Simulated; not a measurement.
**WSi2N4 monolayer in a perpendicular field**

Wanted: the out-of-plane response of the WSi2N4 monolayer. A positive field points along +c.

Main program and level: unnamed code; plane-wave DFT, PBE-D3(BJ), built-in PAW (set soft_1); PAW set soft_1.

## 1. The starting structure

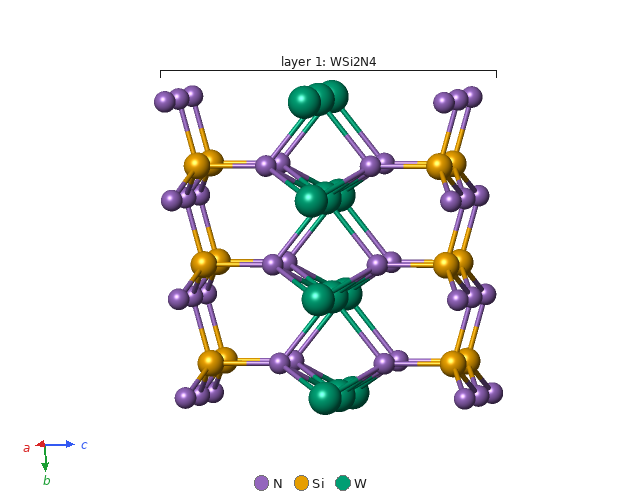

The cell as given, from the side, with the c axis across the page (nitrogen purple, silicon orange, tungsten teal). 2×3×1 cells are drawn. Bonds to atoms that aren't drawn are left out. Some periodic images of atoms are drawn too.

The cell holds 7 atoms: 4 N, 2 Si and 1 W. Cell: a = 2.920 Å, b = 2.920 Å, c = 45.201 Å, α = 90.0°, β = 90.0°, γ = 120.0°. Vacuum lies along c.

Structure file:

```xyz
7
Lattice="2.9200 0.0000 0.0000 -1.4600 2.5288 0.0000 0.0000 0.0000 45.2010" Properties=species:S:1:pos:R:3
N     0.0000    0.0000   19.0500
Si    0.0000    1.6859   19.5194
N     0.0000    1.6859   21.2694
W     0.0000    0.0000   22.6005
N     0.0000    1.6859   23.9316
Si    0.0000    1.6859   25.6816
N     0.0000    0.0000   26.1510
```

## 2. Relaxing the slab

The starting cell is a guess, so the in-plane lattice and the atoms are relaxed first, with the slab cut off from its images along the normal.

Contents of input.yaml:

```yaml
crystal:
  lattice:
    - [2.92, 0.0, 0.0]
    - [-1.46, 2.5287941791, 0.0]
    - [0.0, 0.0, 45.2010220828]
  atoms:
    - { symbol: "N", position: [0.0, 0.0, 0.421450647] }
    - { symbol: Si, position: [0.3333333333, 0.6666666667, 0.4318360821] }
    - { symbol: "N", position: [0.3333333333, 0.6666666667, 0.4705520207] }
    - { symbol: W, position: [0.0, 0.0, 0.5] }
    - { symbol: "N", position: [0.3333333333, 0.6666666667, 0.5294479793] }
    - { symbol: Si, position: [0.3333333333, 0.6666666667, 0.5681639179] }
    - { symbol: "N", position: [0.0, 0.0, 0.578549353] }
  periodic: [true, true, false]
kpoints:
  mp_grid: { grid: [12, 12, 1] }
hamiltonian:
  xc: pbe
  dispersion: d3bj
  pseudopotentials: { kind: paw, paw: { folder: soft_1 } }
scf:
  occupations: { method: fermi_dirac, width: 0.05 }
  convergence: { dr2_threshold: 1.0e-09 }
relax:
  f_tol: 0.004
  max_steps: 90
  cell: {}
output:
  write_potential: true
  write_density: true
  volumetric_format: npy
```

On the command line:

```bash
dft run input.yaml --threads 2 --pin off --max-ram 3072MiB --backend cpu --events-out ev --progress --plain --runs-dir out
```

Numbers of over 12 decimals in the logs are rounded to 6 here.

What it wrote:

```text
Warning: relax.cell: scf.convergence.dr2_threshold = 1e-9 eV is looser than the 2.39361283304e-10 eV advised for a relaxation that steers and ends on the stress (1e-10 eV for each atom of the cell: 7, times the square of relax.cell.stress_2d_tol = 0.05 N/m over 17.1 Å (the atoms' height at the walk's start and 5 Å past either face), 2.924e-2 GPa, over a crystal's default 0.05). What an SCF threshold leaves in a stress goes as its square root, and in the free energy as the threshold itself, and one threshold admits the most on a small cell: [figures from the program's tests cut] Set scf.convergence.dr2_threshold to 2.39361283304e-10 eV or tighter. [rest of the remark cut]
Engine: dft, aarch64-unknown-linux-gnu
Pseudopotentials: kind: paw
Pseudopotential: N, paw, valence charge 5, recommended cutoff 420 eV (normal), soft_1/N.paw
Pseudopotential: Si, paw, valence charge 4, recommended cutoff 420 eV (normal), soft_1/Si.paw
Pseudopotential: W, paw, valence charge 14, recommended cutoff 420 eV (normal), soft_1/W.paw
Functional definition: PBE
  parameter kappa = 0.804
  parameter beta = 0.066725
  exchange = pbe_x(kappa = kappa, mu = beta*pi^2/3)
  correlation = pbe_c(beta = beta)
Crystal: 7 atoms, lattice volume = 333.768 Å³
Basis set: ecut = 420 eV, 6463 PW (Γ), exchange–correlation on 40×40×640 points (8 copies of the dense FFT grid, shifted against one another)
Bands: 28, of which v1, the nominal top of the filled ones, is band 21 counted from 1 (20 counted from 0)
Symmetry: 12 space group operations
Space group: P-6m2 (ITA 187), of the structure as read, at distance tolerance 6.9e-5 Å
k-points: 19 of 144 (time reversal used)
Non-local potential: N, projectors of the file, l = 0: 2, l = 1: 2, l = 2: 1
Non-local potential: Si, projectors of the file, l = 0: 2, l = 1: 2, l = 2: 1
Non-local potential: W, projectors of the file, l = 0: 3, l = 1: 2, l = 2: 2, l = 3: 1
PAW form: soft (Blöchl's): semilocal exchange-correlation on the pseudo side does not see the compensation charge
PAW one-centre angular grid: N, 110 points (default); XC on 64 Gauss nodes
PAW one-centre angular grid: Si, 110 points (default); XC on 64 Gauss nodes
PAW one-centre angular grid: W, 590 points (default); XC on 64 Gauss nodes
Initial density: superposition of atomic densities (neutral atoms: chi_scale 0, normalization atom)
Initial wavefunctions: pseudopotential atomic-orbital guess
Functional: x = pbe(κ = 0.804, μ = 0.219515), c = pbe(β = 0.066725)
SCF iter   1: F=—  HF=-13209.091433 eV  |F-HF|=—  |Δ(HF+E_count)|=         —  Δρ=8.50e-2  dr2=2.73e1  ethr=3.10e-3  ⟨swp⟩=16.3  Hψ=5049  notcnv=0  defer=1
preconditioner: auto → Resta (q_TF=auto, 1.931 Å⁻¹)  ε∞=1.8  [insulator: Δε(μ)=2.139 eV  Ē_g=13.405 eV  σ=0.050 eV  W_gap=1.00  n_scr=26 (ndim 8)  ℏωp=11.9 eV  f_vac=0.754  D(μ)=0.00/eV (n_scr^D=0)  ε∞_Penn≈1.8  vacuum switching on, ρ_ref=1.3e-2 e/Å³]
SCF iter   2: F=—  HF=-13203.225077 eV  |F-HF|=—  |Δ(HF+E_count)|=    5.87e0  Δρ=4.77e-2  dr2=1.09e1  ethr=3.10e-3  ⟨swp⟩=6.3  Hψ=2269  notcnv=0  defer=28
SCF iter   3: F=—  HF=-13201.705783 eV  |F-HF|=—  |Δ(HF+E_count)|=    1.52e0  Δρ=1.80e-2  dr2=1.35e0  ethr=3.10e-3  ⟨swp⟩=5.3  Hψ=1673  notcnv=0  defer=25
SCF iter   4: F=—  HF=-13201.484466 eV  |F-HF|=—  |Δ(HF+E_count)|=   2.21e-1  Δρ=8.93e-3  dr2=1.72e-1  ethr=3.10e-3  ⟨swp⟩=2.6  Hψ=881  notcnv=0  defer=24
SCF iter   5: F=—  HF=-13201.495131 eV  |F-HF|=—  |Δ(HF+E_count)|=   1.07e-2  Δρ=2.85e-3  dr2=4.81e-2  ethr=4.09e-4  ⟨swp⟩=3.9  Hψ=1220  notcnv=0  defer=24
SCF iter   6: F=—  HF=-13201.486759 eV  |F-HF|=—  |Δ(HF+E_count)|=   8.37e-3  Δρ=8.18e-4  dr2=3.77e-3  ethr=1.14e-4  ⟨swp⟩=2.7  Hψ=1084  notcnv=0  defer=26
SCF iter   7: F=—  HF=-13201.486957 eV  |F-HF|=—  |Δ(HF+E_count)|=   1.98e-4  Δρ=2.89e-4  dr2=3.83e-4  ethr=8.98e-6  ⟨swp⟩=3.0  Hψ=1071  notcnv=0  defer=26
SCF iter   8: F=—  HF=-13201.486892 eV  |F-HF|=—  |Δ(HF+E_count)|=   6.49e-5  Δρ=9.23e-5  dr2=1.53e-5  ethr=9.11e-7  ⟨swp⟩=3.4  Hψ=1064  notcnv=0  defer=26
SCF iter   9: F=—  HF=-13201.486763 eV  |F-HF|=—  |Δ(HF+E_count)|=   1.29e-4  Δρ=4.81e-5  dr2=1.91e-5  ethr=3.64e-8  ⟨swp⟩=4.1  Hψ=1354  notcnv=0  defer=26
SCF iter  10: F=—  HF=-13201.486766 eV  |F-HF|=—  |Δ(HF+E_count)|=   2.23e-6  Δρ=4.62e-6  dr2=1.02e-7  ethr=3.64e-8  ⟨swp⟩=2.5  Hψ=766  notcnv=0  defer=26
SCF iter  11: F=—  HF=-13201.486817 eV  |F-HF|=—  |Δ(HF+E_count)|=   5.10e-5  Δρ=3.19e-6  dr2=2.71e-8  ethr=2.44e-10  ⟨swp⟩=3.7  Hψ=1254  notcnv=0  defer=26
SCF iter  12: F=—  HF=-13201.486817 eV  |F-HF|=—  |Δ(HF+E_count)|=   5.34e-9  Δρ=9.64e-7  dr2=2.99e-9  ethr=6.46e-11  ⟨swp⟩=3.7  Hψ=1165  notcnv=0  defer=26
SCF iter  13: F=-13201.486817 eV  HF=-13201.486817 eV  |F-HF|=5.46e-12  |Δ(HF+E_count)|=  8.55e-11  Δρ=1.00e-7  dr2=3.65e-11  ethr=2.38e-12  ⟨swp⟩=12.8  Hψ=4509  notcnv=0
SCF 1 converged in 13 iterations: F = -13201.486817 eV  dr2 = 3.65e-11
  greatest PAW one-centre occupation: 0.999 electrons in one spin orbital (limit 2), on the W atom at site 3 (counted from 0), in its partial waves of l = 0
relax step   1: F+E_penalty+E_count = -13201.48681664 eV  Δ(F+E_penalty+E_count) = +0.000e0 eV  max|allowed force component| = 1.850e0 eV/Å  Δτ_max = 0.0000 Å  P = -8.846 N/m  Ω = 333.768 Å³  fix = [c, alpha, beta]  reactions: c -0.000 N/m  (13 SCF iters, accepted)
Crystal: 7 atoms, lattice volume = 329.051 Å³
Basis set: ecut = 420 eV, 6391 PW (Γ), exchange–correlation on 40×40×640 points (8 copies of the dense FFT grid, shifted against one another)
Initial density: handed on by an earlier stage of this run
Initial wavefunctions: those handed on with the density
iter 1 solved again at ethr=6.66e-4 eV; its pass at ethr=3.10e-3 eV (dr2=2.80e-1 eV) is discarded
SCF iter   1: F=—  HF=-13201.729868 eV  |F-HF|=—  |Δ(HF+E_count)|=         —  Δρ=9.83e-3  dr2=2.82e-1  ethr=6.66e-4  ⟨swp⟩=2.4  Hψ=5385  notcnv=0
preconditioner: auto → Resta (q_TF=auto, 1.936 Å⁻¹)  ε∞=1.9  [insulator: Δε(μ)=1.970 eV  Ē_g=12.406 eV  σ=0.050 eV  W_gap=1.00  n_scr=26 (ndim 8)  ℏωp=11.9 eV  f_vac=0.771  D(μ)=0.00/eV (n_scr^D=0)  ε∞_Penn≈1.9  vacuum switching on, ρ_ref=1.1e-2 e/Å³]
SCF iter   2: F=—  HF=-13201.664870 eV  |F-HF|=—  |Δ(HF+E_count)|=   6.50e-2  Δρ=3.88e-3  dr2=4.02e-2  ethr=6.66e-4  ⟨swp⟩=3.8  Hψ=1139  notcnv=0  defer=1
SCF iter   3: F=—  HF=-13201.658183 eV  |F-HF|=—  |Δ(HF+E_count)|=   6.69e-3  Δρ=2.21e-3  dr2=1.05e-2  ethr=9.57e-5  ⟨swp⟩=4.3  Hψ=1384  notcnv=0  defer=26
SCF iter   4: F=—  HF=-13201.657788 eV  |F-HF|=—  |Δ(HF+E_count)|=   3.95e-4  Δρ=7.56e-4  dr2=2.31e-3  ethr=2.49e-5  ⟨swp⟩=3.2  Hψ=1136  notcnv=0  defer=26
[...]
SCF 3 converged in 9 iterations: F = -13201.699454 eV  dr2 = 3.53e-10
relax step   3: F+E_penalty+E_count = -13201.69945374 eV  Δ(F+E_penalty+E_count) = -4.196e-2 eV  max|allowed force component| = 8.794e-2 eV/Å  Δτ_max = 0.0550 Å  P = +0.135 N/m  Ω = 326.795 Å³  energy of the carried Pulay correction = +2.669e-3 eV  fix = [c, alpha, beta]  reactions: c +0.000 N/m  (9 SCF iters, accepted)
[...]
relax step   4: F+E_penalty+E_count = -13201.69989058 eV  Δ(F+E_penalty+E_count) = -4.368e-4 eV  max|allowed force component| = 2.768e-2 eV/Å  Δτ_max = 0.0033 Å  P = +0.229 N/m  Ω = 326.800 Å³  energy of the carried Pulay correction = +2.667e-3 eV  fix = [c, alpha, beta]  reactions: c +0.000 N/m  (7 SCF iters, accepted)
[...]
relax step   5: F+E_penalty+E_count = -13201.69986470 eV  Δ(F+E_penalty+E_count) = +2.589e-5 eV  max|allowed force component| = 1.642e-2 eV/Å  Δτ_max = 0.0018 Å  P = -0.096 N/m  Ω = 326.996 Å³  energy of the carried Pulay correction = +2.592e-3 eV  fix = [c, alpha, beta]  reactions: c -0.000 N/m  (7 SCF iters, accepted)
[...]
relax step   6: F+E_penalty+E_count = -13201.69989765 eV  Δ(F+E_penalty+E_count) = -3.296e-5 eV  max|allowed force component| = 2.285e-4 eV/Å  Δτ_max = 0.0007 Å  P = -0.000 N/m  Ω = 326.947 Å³  energy of the carried Pulay correction = +2.611e-3 eV  fix = [c, alpha, beta]  reactions: c -0.000 N/m  (6 SCF iters, accepted)
[...]
relax step   7: F+E_penalty+E_count = -13201.69757729 eV  Δ(F+E_penalty+E_count) = +2.320e-3 eV  max|allowed force component| = 3.872e-4 eV/Å  Δτ_max = 0.0000 Å  P = -0.070 N/m  Ω = 326.947 Å³  fix = [c, alpha, beta]  reactions: c -0.000 N/m  stress off target by 6.96e-2 N/m on what of the cell is left free  SCF on the basis re-selected at this cell (its energy is not comparable with the rows above)  (5 SCF iters)
[...]
relax step   8: F+E_penalty+E_count = -13201.69760672 eV  Δ(F+E_penalty+E_count) = -2.943e-5 eV  max|allowed force component| = 6.123e-4 eV/Å  Δτ_max = 0.0002 Å  P = +0.008 N/m  Ω = 326.878 Å³  energy of the carried Pulay correction = +2.655e-5 eV  fix = [c, alpha, beta]  reactions: c +0.000 N/m  (6 SCF iters, accepted)
iter 1 solved again at ethr=8.11e-7 eV; its pass at ethr=3.10e-3 eV (dr2=3.41e-4 eV) is discarded
SCF iter   1: F=—  HF=-13201.697518 eV  |F-HF|=—  |Δ(HF+E_count)|=         —  Δρ=2.51e-6  dr2=1.11e-8  ethr=8.11e-7  ⟨swp⟩=6.3  Hψ=7910  notcnv=0
eigensolver tolerance schedule: the retry pair's looser diagonalisation over-reported the residual by 30685.57 of it (diagonalisation noise at an unbounded share of the residual, at the tolerance the schedule requests for it); recorded, not acted on — ethr = c·dr2/N_el stays at c = 1.0e-1
preconditioner: auto → Resta (q_TF=auto, 1.938 Å⁻¹)  ε∞=1.9  [insulator: Δε(μ)=2.430 eV  Ē_g=12.326 eV  σ=0.050 eV  W_gap=1.00  n_scr=26 (ndim 8)  ℏωp=12.0 eV  f_vac=0.767  D(μ)=0.00/eV (n_scr^D=0)  ε∞_Penn≈1.9  vacuum switching on, ρ_ref=1.1e-2 e/Å³]
SCF iter   2: F=—  HF=-13201.697596 eV  |F-HF|=—  |Δ(HF+E_count)|=   7.81e-5  Δρ=1.42e-6  dr2=8.65e-9  ethr=2.64e-11  ⟨swp⟩=7.9  Hψ=2725  notcnv=0
SCF iter   3: F=—  HF=-13201.697596 eV  |F-HF|=—  |Δ(HF+E_count)|=   1.56e-9  Δρ=8.54e-7  dr2=1.82e-9  ethr=2.06e-11  ⟨swp⟩=2.7  Hψ=721  notcnv=0
SCF iter   4: F=-13201.697596 eV  HF=-13201.697596 eV  |F-HF|=4.04e-10  |Δ(HF+E_count)|=  6.55e-11  Δρ=5.76e-7  dr2=6.37e-10  ethr=2.38e-12  ⟨swp⟩=20.8  Hψ=5353  notcnv=0
SCF 9 converged in 4 iterations: F = -13201.697596 eV  dr2 = 6.37e-10
relax step   9: F+E_penalty+E_count = -13201.69759618 eV  Δ(F+E_penalty+E_count) = +1.054e-5 eV  max|allowed force component| = 6.007e-4 eV/Å  Δτ_max = 0.0000 Å  P = +0.007 N/m  Ω = 326.878 Å³  fix = [c, alpha, beta]  reactions: c +0.000 N/m  stress off target by 7.19e-3 N/m on what of the cell is left free  SCF on the basis re-selected at this cell (its energy is not comparable with the rows above)  (4 SCF iters)
basis re-selected at this cell: Δ(F+E_penalty+E_count) = +1.054e-5 eV, ΔP = -0.000 N/m vs the last step (what re-selecting the basis moved, of the pressure what is left beyond the Pulay correction that the steps carried, after the strain that the cell walked since its last selection, with what the two solves' SCF thresholds leave and, on support functions, any second-order correction that the steps lacked; it is no m [...]
WARN: The output density's exchange-correlation potential varies sharply where the density is thin. Do not read a vacuum level from v_tot or v_xc, or from such a field of the output density. On a cell that repeats whose density bears no net charge and no dipole along the vacuum's axis use v_es (v_loc + v_h of the components); under efield.dipole_correction with no amplitude use v_es + v_field, which holds any externa [...]
SCF converged after 4 iterations
Free energy (F): -13201.697596 eV
Harris-Foulkes:  -13201.697596 eV  (|F-HF|=4.04e-10)
Internal energy: -13201.697596 eV  (E = F + TS)
E sigma→0 (E₀):  -13201.697596 eV
Fermi energy:    -4.142701 eV
--- Per-component energies (eV) ---
  E_band       = -861.791990
  E_kinetic    = 1036.847752
  E_local      = -192609.518585  (includes V_loc(G=0)·N_el)
  E_nonlocal   = 156.182186
  E_hartree    = 95718.285902
  E_xc         = -623.050400
  E_vxc        = -634.539747  (∫ρ·V_xc dr)
  E_paw        = -10113.997125  (= ΣΔE_a)
  E_vpaw       = -247.333909  (= ΣTr[D̂ρ^β])
  E_aug_tail   = 0.003712  (compensation charges beyond the density's cutoff)
  E_ewald      = 93235.382427
  E_disp       = -1.833465  (pairwise vdW)
  E_smearing   = -0.000000  (= −TS)
  E_closure    = -0.000000  (closes the sum)
  Σ components = -13201.697596   (vs F -13201.697596, Δ=0.00e0)
--- Forces (eV/Å), atoms counted from 1 ---
  atom   1  N      0.00000000    -0.00000000     0.00046130
  atom   2  Si    -0.00000000     0.00000000    -0.00005841
  atom   3  N     -0.00000000    -0.00000000    -0.00060070
  atom   4  W     -0.00000000     0.00000000     0.00000000
  atom   5  N     -0.00000000    -0.00000000     0.00060070
  atom   6  Si     0.00000000     0.00000000     0.00005841
  atom   7  N     -0.00000000    -0.00000000    -0.00046130
  max |Σ_I F_I| component: 2.87e-16 eV/Å
--- 2D stress c σ (N/m, compression-positive) ---
        0.007195      -0.000000       0.000000
       -0.000000       0.007195       0.000000
        0.000000       0.000000       0.000000
  P = ½ c Tr σ = 0.0072 N/m
--- Band table (eV; the first three rows and the last of 19) ---
  k-point 0: bands = [... 17 lower, -7.8745, -7.8167, -7.8167, -5.3408, -2.2209, -2.2209, -1.5627 (-1.5627°), -1.5627 (-1.5627°), ... 3 higher]
  k-point 1: bands = [... 17 lower, -8.1140, -7.9665, -7.6391, -5.4258, -2.4412, -2.2217, -1.7772 (-1.7772°), -1.3515 (-1.3515°), ... 3 higher]
  k-point 2: bands = [... 17 lower, -8.3974, -8.3342, -7.6984, -5.8266, -2.5260, -2.1921, -1.8105, -0.8364 (-0.8364°), ... 3 higher]
  k-point 18: bands = [... 17 lower, -9.6134, -7.6944, -6.9491, -5.6460, -2.8693, -1.8743, -0.5521, -0.1775, ... 3 higher]
  ° read free of the cell's end (the report's vacuum.weakly_bound_levels)
--- Relaxed structure (7 steps of the walk, 7 accepted, 2 SCFs on fresh bases) ---
  F+E_penalty+E_count = -13201.69759618 eV   max|allowed force component| = 6.007e-4 eV/Å   (the final SCF, on the basis selected at the relaxed cell)
  cell:  # Å, volume = 326.8783 Å³
    - [2.889706, 0, 0]
    - [-1.444853, 2.502558, 0]
    - [0, 0, 45.2010220828]
  atoms:
    - { symbol: N, position: [1.0618641054222404e-17, -5.1267078690655795e-17, 0.421723] }
    - { symbol: Si, position: [0.333333, 0.666667, 0.433291] }
    - { symbol: N, position: [0.333333, 0.666667, 0.472041] }
    - { symbol: W, position: [1.0573552618555002e-17, -5.135725556199062e-17, 0.500000] }
    - { symbol: N, position: [0.333333, 0.666667, 0.527959] }
    - { symbol: Si, position: [0.333333, 0.666667, 0.566709] }
    - { symbol: N, position: [1.0528464182887568e-17, -5.1447432433325467e-17, 0.578277] }
```

The job ended after 83 s (2 threads of Arm Neoverse V2, shared host; peak memory 0.56 GiB; 2.7 min of CPU time).

The steps of the relaxation:

| step | energy less that of the first step (eV) | largest force component (eV/Å) | volume (Å³) |
| --- | --- | --- | --- |
| 1 | 0.0000 | 1.8500 | 333.77 |
| 2 | -0.1707 | 0.8566 | 329.05 |
| 3 | -0.2126 | 0.0879 | 326.79 |
| 4 | -0.2131 | 0.0277 | 326.80 |
| 5 | -0.2130 | 0.0164 | 327.00 |
| 6 | -0.2131 | 0.0002 | 326.95 |
| 7* | -0.2108 | 0.0004 | 326.95 |
| 8 | -0.2108 | 0.0006 | 326.88 |
| 9* | -0.2108 | 0.0006 | 326.88 |

Relaxation steps marked * repeat the geometry before them on a plane-wave basis chosen anew for their cell, so energy and pressure can jump there.

Forces are held to the 12 operations that the run works with; a distortion that breaks them can't arise in this run.

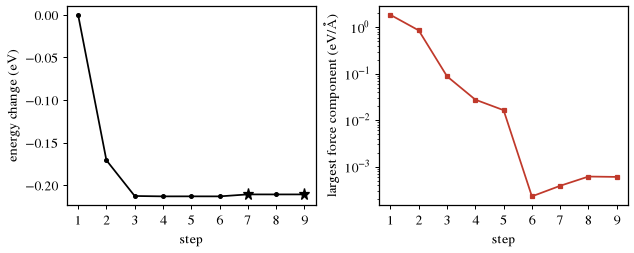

Energy and largest force along the relaxation. Stars mark steps on a basis chosen anew.

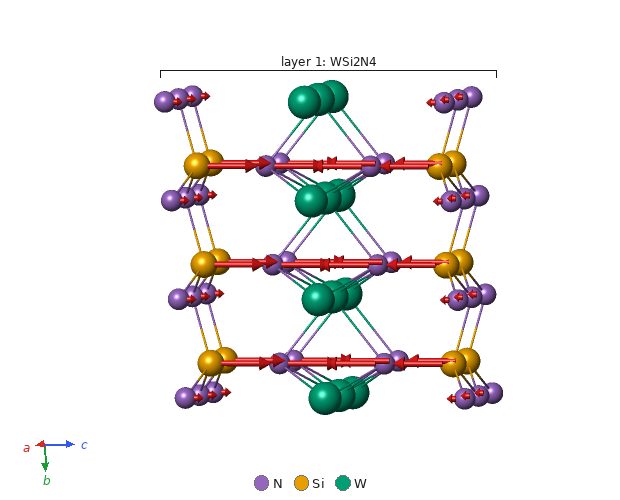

Displacements in the relaxation, exaggerated, measured against the changing cell; the longest in the cell stands for 0.07 Å. Bonds to atoms that aren't drawn are left out. 2×3×1 cells are drawn. Some periodic images of atoms are drawn too.

| cell as run | before | after | change |
| --- | --- | --- | --- |
| a (Å) | 2.920 | 2.890 | -1.0 % |
| b (Å) | 2.920 | 2.890 | -1.0 % |

The atoms that moved most (Å, along periodic axes as changes of fractional coordinates times the final cell, across vacuum about the mean position):

| atom | dx | dy | dz | length |
| --- | --- | --- | --- | --- |
| N5 | 0.000 | 0.000 | -0.067 | 0.067 |
| N3 | 0.000 | 0.000 | 0.067 | 0.067 |
| Si6 | 0.000 | 0.000 | -0.066 | 0.066 |
| Si2 | 0.000 | 0.000 | 0.066 | 0.066 |
| N1 | 0.000 | 0.000 | 0.012 | 0.012 |
| N7 | 0.000 | 0.000 | -0.012 | 0.012 |

The relaxed structure:

```xyz
7
Lattice="2.8897 0.0000 0.0000 -1.4449 2.5026 0.0000 0.0000 0.0000 45.2010" Properties=species:S:1:pos:R:3
N     0.0000    0.0000   19.0623
Si    0.0000    1.6684   19.5852
N     0.0000    1.6684   21.3367
W     0.0000    0.0000   22.6005
N     0.0000    1.6684   23.8643
Si    0.0000    1.6684   25.6158
N     0.0000    0.0000   26.1387
```

Numbers from this step:

| Quantity | Value |
| --- | --- |
| gap on the k-mesh | 2.430 eV |

The lattice constant a goes from 2.920 to 2.890 Å.

(Continued in part 2 of 2.)

[Logs are printed without paths, hosts, clocks, repeated set-up lines and the standing remarks that a program may print on its own settings, such as how far it seeks lower states.]

[Hosts, paths, dates, database ids (printed as entryN), source tags and the programs' standing remarks are cut or masked in the printed files.]

[Maps of the electrostatic potential energy from the program leave out the sawtooth potential of an applied field or a dipole correction, so their vacuum need not be flat; planar profiles and work functions include it.]
